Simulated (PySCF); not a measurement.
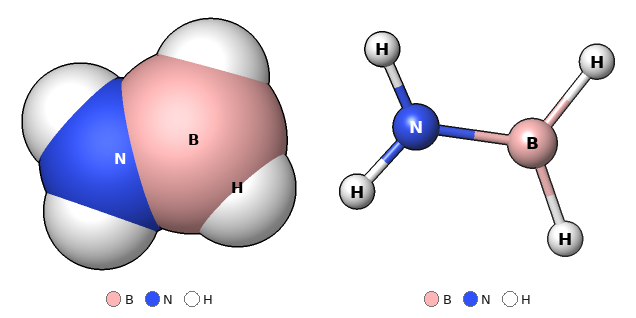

The same structure drawn twice, from different directions.

The computed structure is the end point of a PBE0-D3(BJ)/def2-TZVP optimisation. No frequency run is at hand to confirm it as a minimum.

**Which formula does it have?**

BH₄N, 6 atoms: 1 boron, 4 hydrogen and 1 nitrogen.

**Write the SMILES.**

BN

**How many atoms are distinct by symmetry?**

4: 1 B, 1 N, 2 H, 2 H.

**How many bonds of each kind are drawn?**

2 B–H, 2 N–H, 1 B–N.

Run time: the PBE0-D3(BJ)/def2-TZVP geometry optimisation behind this (6 atoms in its input) took 5.8 s (wall time) on one thread of Arm Neoverse V2, with a peak memory of 0.37 GiB. The host was shared with other jobs, which can slow a run.
